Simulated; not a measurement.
# Simulated STM of Ir(100)-(3x1)-S, hollow site, part 2 of 3

Wanted: filled- and empty-state images of Ir(100)-(3x1)-S, hollow site.

Plane-wave DFT, LDA, built-in PAW (the session's first sound run).

So far. Step 2 (Relaxing the slab): The work function of the upper face is 5.38 eV.

## Step 3: Band densities for the images

This step: plane-wave DFT, LDA, built-in PAW; Tersoff-Hamann images.

In the Tersoff-Hamann model the current follows the density of the states between the Fermi level and the bias, at the tip's place. That density is a faint tail, so the mesh is dense, empty bands are added and converged tightly, and narrow windows give the spectrum.

Contents of input.yaml:

```yaml
crystal:
  lattice:
    - [8.1458701193, 0.0, 0.0]
    - [0.0, 2.7152900398, 0.0]
    - [0.0, 0.0, 24.3747024494]
  atoms:
    - { symbol: Ir, position: [0.1666666667, 0.5, 0.3487222056] }
    - { symbol: Ir, position: [0.5000000017, 0.5, 0.3487222056] }
    - { symbol: Ir, position: [0.8333333317, 0.5, 0.3487222056] }
    - { symbol: Ir, position: [1.7e-09, 0.0, 0.427492398] }
    - { symbol: Ir, position: [0.3333333317, 0.0, 0.427492398] }
    - { symbol: Ir, position: [0.6666666667, 0.0, 0.427492398] }
    - { symbol: Ir, position: [0.1666666667, 0.5, 0.5035648843] }
    - { symbol: Ir, position: [0.5001279825, 0.5, 0.50510386] }
    - { symbol: Ir, position: [0.8332053508, 0.5, 0.50510386] }
    - { symbol: Ir, position: [-0.0050550419, 0.0, 0.5835757126] }
    - { symbol: Ir, position: [0.3383883752, 0.0, 0.5835757126] }
    - { symbol: Ir, position: [0.6666666667, 0.0, 0.5788996176] }
    - { symbol: S, position: [0.1666666667, 0.5, 0.6382819884] }
kpoints:
  mp_grid: { grid: [8, 22, 1] }
hamiltonian:
  xc: lda
scf:
  occupations: { method: fermi_dirac, width: 0.05 }
  convergence: { dr2_threshold: 1.0e-09 }
  n_extra_bands: 26
efield:
  axis: 3
  dipole_correction: true
  ramp_position: 0.97
  ramp_width: 0.06
output:
  band_densities:
    - { e_range: [-0.05, 0] }
    - { e_range: [-0.4, 0] }
    - { e_range: [-1.2, 0] }
    - { e_range: [0, 0.05] }
    - { e_range: [0, 0.4] }
    - { e_range: [0, 1.2] }
    - { e_range: [-2.0, -1.8] }
    - { e_range: [-1.8, -1.6] }
    - { e_range: [-1.6, -1.4] }
    - { e_range: [-1.4, -1.2] }
    - { e_range: [-1.2, -1.0] }
    - { e_range: [-1.0, -0.8] }
    - { e_range: [-0.8, -0.6] }
    - { e_range: [-0.6, -0.4] }
    - { e_range: [-0.4, -0.2] }
    - { e_range: [-0.2, 0.0] }
    - { e_range: [0.0, 0.2] }
    - { e_range: [0.2, 0.4] }
    - { e_range: [0.4, 0.6] }
    - { e_range: [0.6, 0.8] }
    - { e_range: [0.8, 1.0] }
    - { e_range: [1.0, 1.2] }
    - { e_range: [1.2, 1.4] }
    - { e_range: [1.4, 1.6] }
    - { e_range: [1.6, 1.8] }
    - { e_range: [1.8, 2.0] }
  band_residual_tolerance: 0.0001
  dos: { projected: true, e_range: [-5, 4] }
  write_potential: true
  write_density: true
  volumetric_format: npy
```

Launch:

```sh
$ dft run input.yaml --threads 4 --pin off --max-ram 6144MiB --backend cpu --events-out ev --progress --plain --runs-dir out
```

Numbers of over 12 decimals in the logs are rounded to 6 here.

What it wrote:

```text
[...]
Crystal: 13 atoms, lattice volume = 539.129 Å³
Basis set: ecut = 420 eV, 10635 PW (Γ)
Bands: 131, of which v1, the nominal top of the filled ones, is band 105 counted from 1 (104 counted from 0)
Symmetry: 4 space group operations
[...]
k-points: 60 of 176
[...]
SCF iter   1: F=—  HF=-140822.699276 eV  |F-HF|=—  |Δ(HF+E_count)|=         —  Δρ=8.49e-3  dr2=2.23e0  ethr=1.77e-3  p=0.085 e·Å  D=2.84e-2 V/Å  ΔV_dip=-0.69 eV  dr2_dipole=2.40e-2  V_vac-E_F(+/−)=4.83/5.52 eV  ⟨swp⟩=8.1  Hψ=34815  notcnv=0  defer=314
[...]
SCF iter  11: F=-140822.582506 eV  HF=-140822.582506 eV  |F-HF|=3.49e-10  |Δ(HF+E_count)|=   7.77e-9  Δρ=2.52e-7  dr2=5.18e-10  ethr=1.00e-12  p=0.063 e·Å  D=2.10e-2 V/Å  ΔV_dip=-0.51 eV  dr2_dipole=3.36e-12  V_vac-E_F(+/−)=5.38/5.89 eV  ⟨swp⟩=22.1  Hψ=33435  notcnv=0
SCF 1 converged in 11 iterations: F = -140822.582506 eV  dr2 = 5.18e-10
[...]
NSCF: frozen V_eff on 14 k-points
efield: sawtooth ramp at fractional position 0.9700 (kept from the solve that this one continues, or follows in the run), width 0.0600; the density the first Hamiltonian is built on has a dipole p = 0.063 e·Å; the dipole correction subtracts the counter field D = 2.10e-2 V/Å, which shifts the + side's vacuum level by -0.51 eV against the − side's; the planar-averaged density in the ramp window peaks in size at 1.2e-6 e/Å³
[...]
SCF converged after 11 iterations
Free energy (F): -140822.582506 eV
[...]
Internal energy: -140822.454736 eV  (E = F + TS)
E sigma→0 (E₀):  -140822.518621 eV
Entropy (-TS):   -0.127770 eV (-9.828 meV/atom)
Fermi energy:    4.554132 eV
Dipole field:    D = 0.021024 V/Å  (p = 0.062640 e·Å, saw-weighted, corrected)
Work function:   Φ+ = 5.3802 eV   Φ− = 5.8927 eV
[...]
--- Band table (eV; the first three rows and the last of 60) ---
  k-point 0: bands = [... 101 lower, 4.0835, 4.1329, 4.1396, 4.3792, 4.4418, 4.4660, 4.6508, 4.7032, ... 22 higher]
  k-point 1: bands = [... 101 lower, 4.0054, 4.1800, 4.2036, 4.3438, 4.4208, 4.5781, 4.6018, 4.7989, ... 22 higher]
  k-point 2: bands = [... 101 lower, 3.9244, 4.0665, 4.1066, 4.2941, 4.4732, 4.5217, 4.5568, 4.6538, ... 22 higher]
  k-point 59: bands = [... 101 lower, 5.1897, 5.2092, 5.2128, 5.4439, 5.6120, 5.8269, 5.9842, 6.0300, ... 22 higher]
--- Band densities, each state counted as filled ---
  window                                       electrons  max residual (eV)  cut levels
  e_range: [-0.05, 0]                           0.727273             3.7e-6           0
  e_range: [-0.4, 0]                            6.693182             3.7e-6           0
  e_range: [-1.2, 0]                           18.931818             3.7e-6           0
  e_range: [0, 0.05]                            0.931818             8.5e-6           0
  e_range: [0, 0.4]                             4.965909             5.0e-5           0
  e_range: [0, 1.2]                            17.511364             5.0e-5           0
  e_range: [-2, -1.8]                           3.375000             2.2e-6           0
  e_range: [-1.8, -1.6]                         2.840909             2.3e-6           0
  e_range: [-1.6, -1.4]                         2.818182             2.4e-6           0
  e_range: [-1.4, -1.2]                         2.647727             2.2e-6           0
  e_range: [-1.2, -1]                           3.068182             2.4e-6           0
  e_range: [-1, -0.8]                           3.443182             2.5e-6           0
  e_range: [-0.8, -0.6]                         2.863636             2.5e-6           0
  e_range: [-0.6, -0.4]                         2.863636             2.4e-6           0
  e_range: [-0.4, -0.2]                         3.352273             2.6e-6           0
  e_range: [-0.2, 0]                            3.340909             3.7e-6           0
  e_range: [0, 0.2]                             2.772727             4.1e-5           0
  e_range: [0.2, 0.4]                           2.193182             5.0e-5           0
  e_range: [0.4, 0.6]                           2.818182             4.1e-5           0
  e_range: [0.6, 0.8]                           3.784091             3.3e-5           0
  e_range: [0.8, 1]                             3.136364             2.1e-5           0
  e_range: [1, 1.2]                             2.806818             2.5e-5           0
  e_range: [1.2, 1.4]                           1.977273             2.5e-5           0
  e_range: [1.4, 1.6]                           1.295455             1.9e-5           0
  e_range: [1.6, 1.8]                           1.306818             2.2e-5           0
  e_range: [1.8, 2]                             0.761364             2.6e-5           0
```

The job ended after 2.4 min (4 threads of Intel Xeon Platinum 8488C (Sapphire Rapids), shared host; peak memory 4.6 GiB; 9.2 min of CPU time).

Numbers from this step:

```
energy at zero smearing        : -140822.5186 eV
work function, upper face      : 5.380 eV
work function, lower face      : 5.893 eV
dipole along the normal        : 0.06264 e·Å
decay constant at -0.05 V      : 1.402 Å⁻¹
decay constant at -0.4 V       : 1.339 Å⁻¹
decay constant at -1.2 V       : 1.376 Å⁻¹
decay constant at +0.05 V      : 1.373 Å⁻¹
decay constant at +0.4 V       : 1.307 Å⁻¹
decay constant at +1.2 V       : 1.258 Å⁻¹
step between the vacuum levels : -0.5125 eV
```

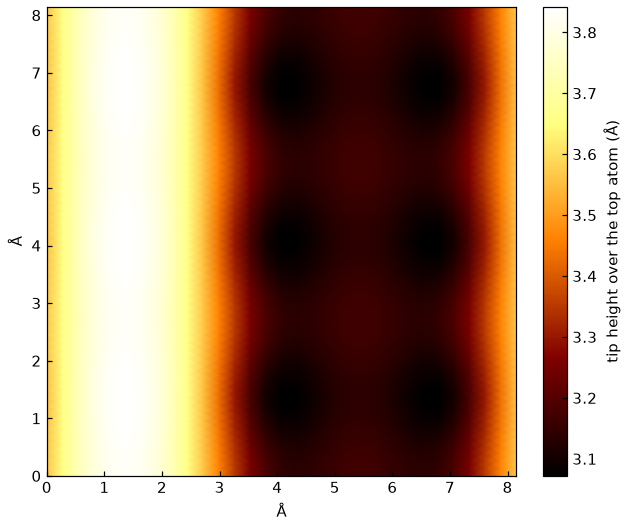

Tip height over the top atom over a1 and a2. Constant current at the density 2.500e-07 e/Å^3, sample bias +0.05 V. The cell is repeated, with its origin at the lower left corner.

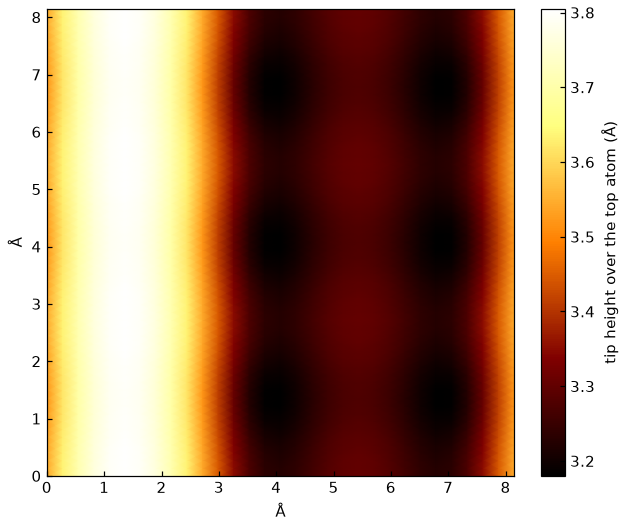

Tip height over the top atom over a1 and a2. Constant current at the density 2.103e-06 e/Å^3, sample bias +0.4 V. The cell is repeated, with its origin at the lower left corner.

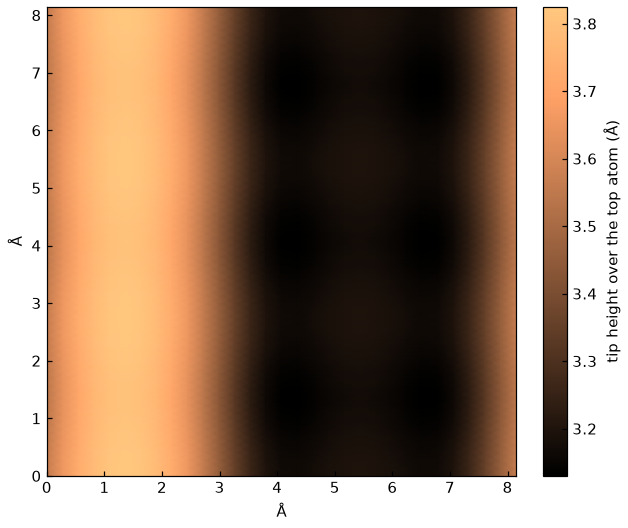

Tip height over the top atom over a1 and a2. Constant current at the density 9.402e-06 e/Å^3, sample bias +1.2 V. The cell is repeated, with its origin at the lower left corner.

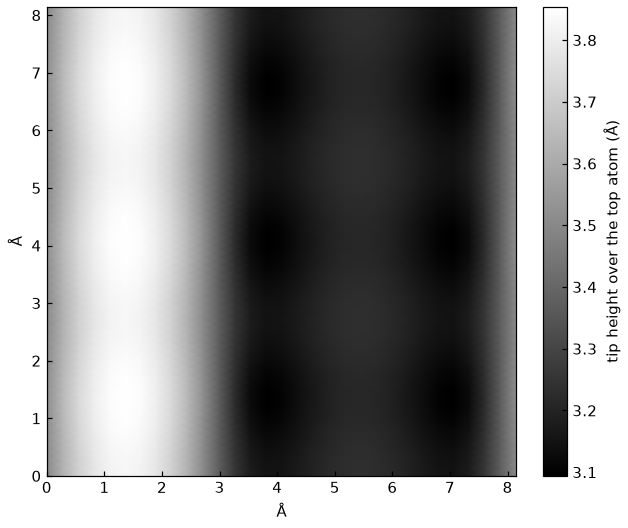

Tip height over the top atom over a1 and a2. Constant current at the density 6.482e-06 e/Å^3, sample bias -1.2 V. The cell is repeated, with its origin at the lower left corner.

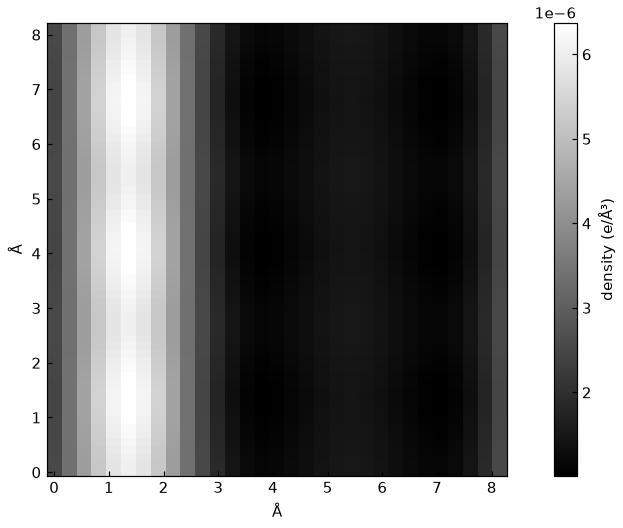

Density over a1 and a2. Constant height 3.5 Å over the top atom, sample bias -0.4 V. The cell is repeated, with its origin at the lower left corner.

Local density of states 4 A over the top atom against energy, zero at the Fermi level; values in e/(Å³ eV):

```
energy (eV)  mean over the cell  over S (atom 13)  over Ir (atom 10)
      -1.90              1.1e-6            3.2e-6             1.4e-6
      -1.70              5.4e-7            1.3e-6             6.4e-7
      -1.50              4.6e-7            1.2e-6             5.1e-7
      -1.30              7.6e-7            2.4e-6             8.0e-7
      -1.10              1.2e-6            3.4e-6             1.3e-6
      -0.90              1.2e-6            3.3e-6             1.2e-6
      -0.70              1.0e-6            2.8e-6             1.1e-6
      -0.50              1.5e-6            4.1e-6             1.7e-6
      -0.30              1.7e-6            4.3e-6             1.9e-6
      -0.10              1.5e-6            3.4e-6             1.6e-6
      -0.03              5.8e-7            1.4e-6             6.3e-7
       0.03              1.3e-6            3.2e-6             1.5e-6
       0.10              1.3e-6            3.0e-6             1.5e-6
       0.30              1.5e-6            3.0e-6             1.7e-6
       0.50              2.6e-6            6.1e-6             3.2e-6
       0.70              3.5e-6            8.6e-6             4.3e-6
       0.90              1.6e-6            3.1e-6             2.0e-6
       1.10              2.7e-6            4.4e-6             3.3e-6
       1.30              4.8e-6            9.3e-6             6.4e-6
       1.50              4.7e-6            1.1e-5             6.1e-6
       1.70              9.9e-6            2.1e-5             1.3e-5
       1.90              1.0e-5            2.4e-5             1.4e-5
```

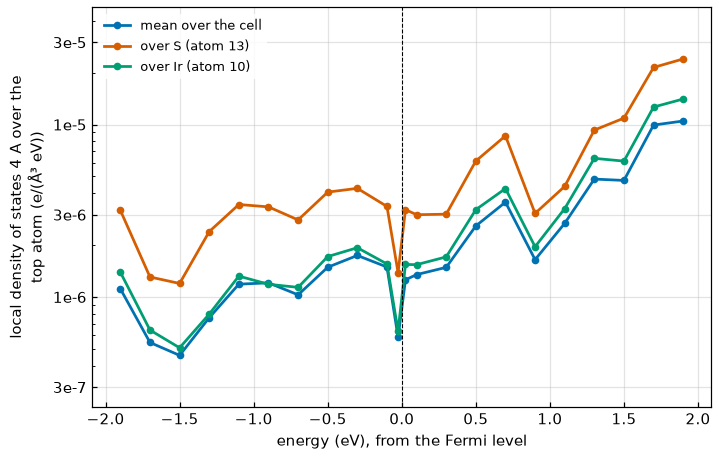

Local density of states 4 A over the top atom, plotted against energy.

States from -0.05 to 0 eV. Table of planar mean of the window's density by height over the top atom:

```
height over the top atom (Å)  planar mean of the window's density (e/Å³)
                        1.50                                      3.8e-5
                        1.75                                      1.8e-5
                        2.00                                      9.0e-6
                        2.25                                      4.4e-6
                        2.50                                      2.1e-6
                        2.75                                      1.0e-6
                        3.00                                      5.0e-7
                        3.25                                      2.4e-7
                        3.50                                      1.2e-7
                        3.75                                      5.9e-8
                        4.00                                      2.9e-8
                        4.25                                      1.5e-8
                        4.50                                      7.3e-9
                        4.75                                      3.6e-9
                        5.00                                      1.8e-9
                        5.25                                     9.3e-10
                        5.50                                     4.8e-10
                        5.75                                     2.4e-10
                        6.00                                     1.3e-10
                        6.25                                     6.5e-11
                        6.50                                     3.4e-11
                        6.75                                     1.8e-11
                        7.00                                     1.0e-11
```

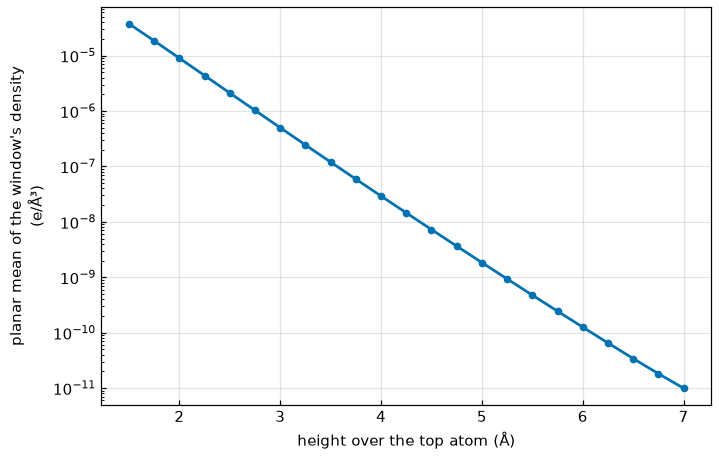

Planar mean of the window's density against height over the top atom.

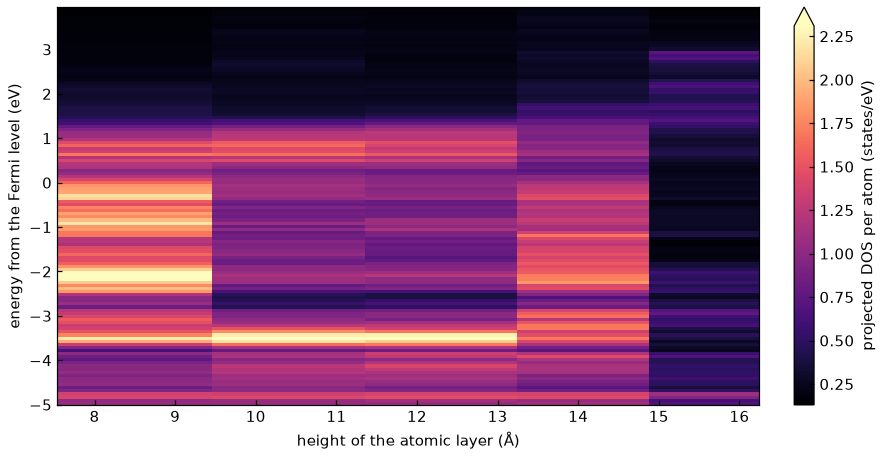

Projected DOS per atom over height of the atomic layer and energy from the Fermi level. Layers: Ir3 Ir3 Ir3 Ir3 S from below.

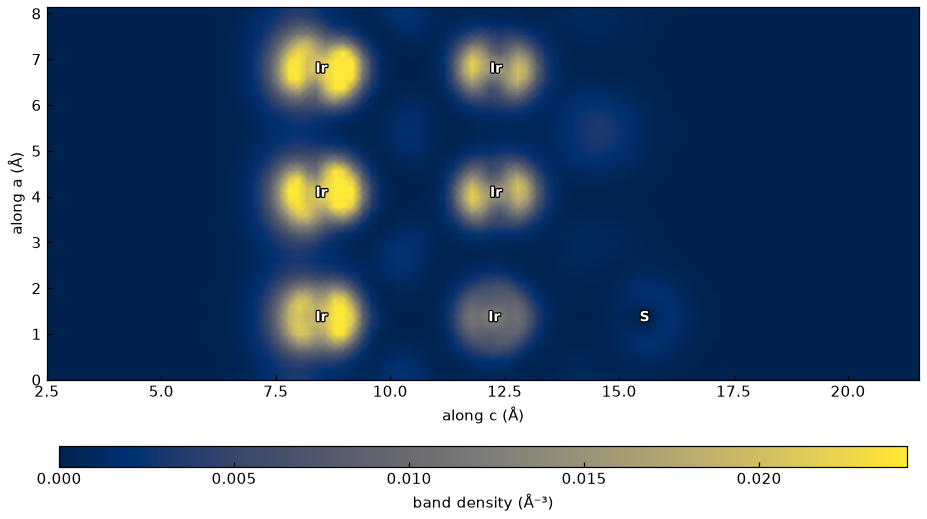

Band density in the ca plane at fractional y = 0.500, with atoms of Ir and S within 0.2 Å of it. The far vacuum is left out of the map.

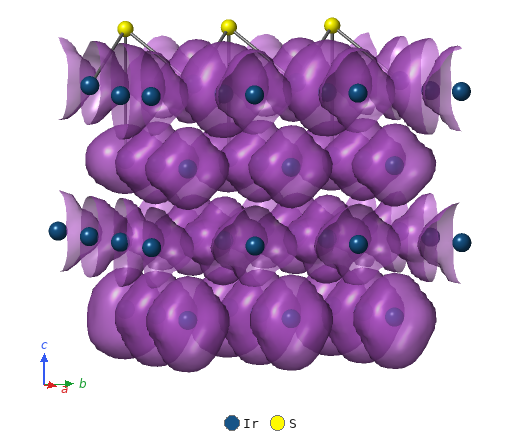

Surface of band density = 0.0044 Å⁻³, which holds about 70 % of the integral of its size. 1×3×1 cells are drawn. Bonds to atoms that aren't drawn are left out.

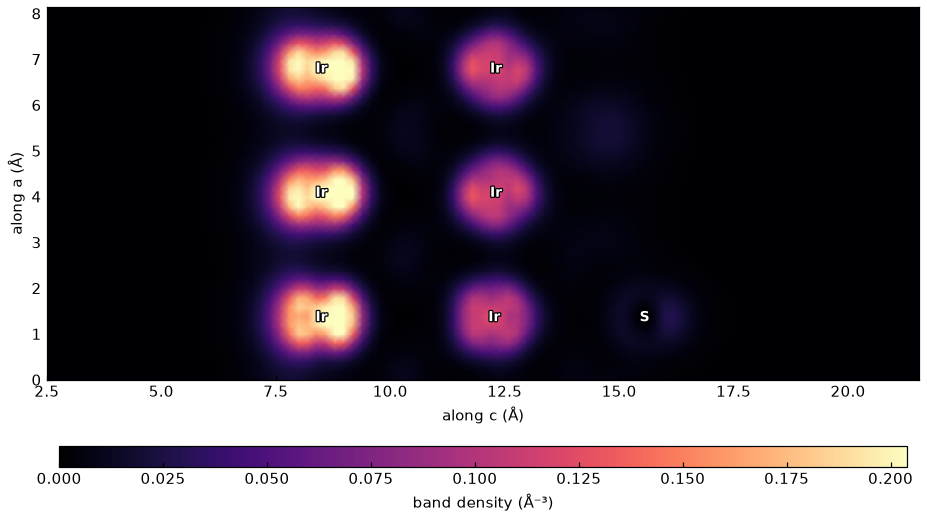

Band density in the ca plane at fractional y = 0.500, with atoms of Ir and S within 0.2 Å of it. The far vacuum is left out of the map.

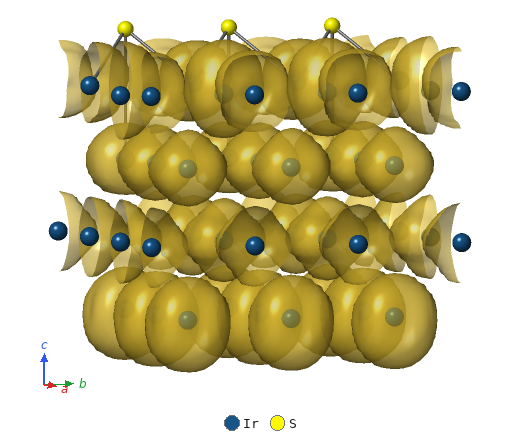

Surface of band density = 0.037 Å⁻³, which holds about 70 % of the integral of its size. 1×3×1 cells are drawn. Bonds to atoms that aren't drawn are left out.

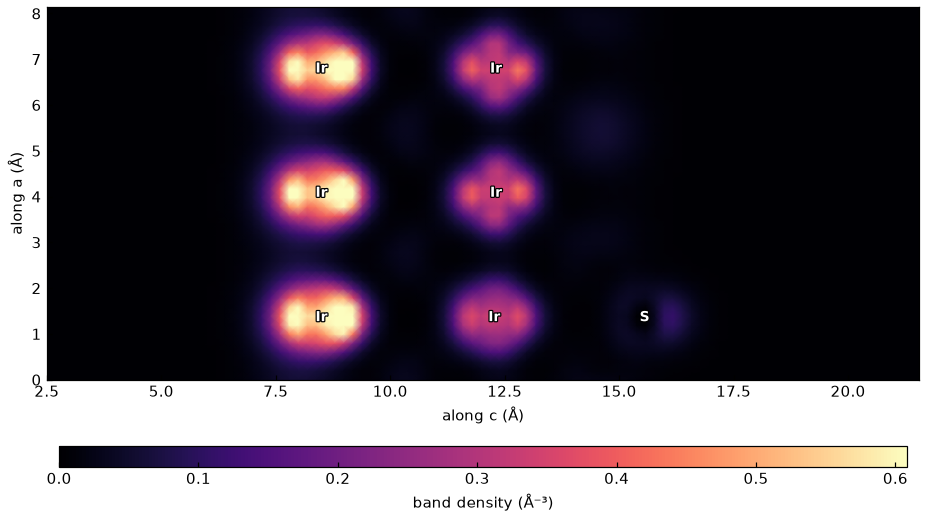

Band density in the ca plane at fractional y = 0.500, with atoms of Ir and S within 0.2 Å of it. The far vacuum is left out of the map.

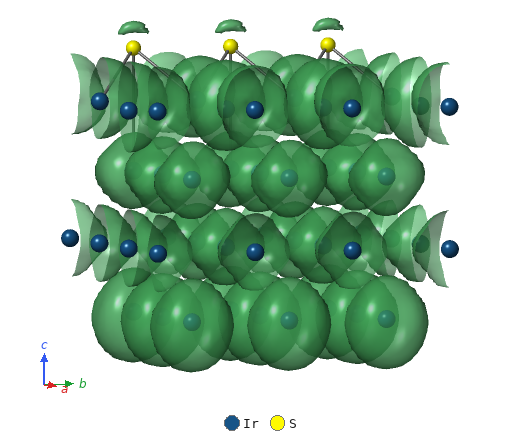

Surface of band density = 0.097 Å⁻³, which holds about 70 % of the integral of its size. 1×3×1 cells are drawn. Bonds to atoms that aren't drawn are left out.

By hand: a state at energy E under a flat barrier decays with κ = 0.512 √(barrier in eV) Å⁻¹. For the window at +0.05 V the mean barrier is 5.38 − (+0.03) = 5.36 eV, so κ = 1.19 Å⁻¹ for states at the zone centre; the fit gives 1.37 Å⁻¹. It is larger, as for states with momentum along the surface, which decay faster.

Over the biases and setpoints the corrugation runs from 0.63 to 0.77 Å.

(Continued in part 3 of 3.)

[Logs are printed without paths, hosts, clocks, repeated set-up lines and the standing remarks that a program may print on its own settings, such as how far it seeks lower states.]

[Hosts, paths, dates, database ids (printed as entryN), source tags and the programs' standing remarks are cut or masked in the printed files.]
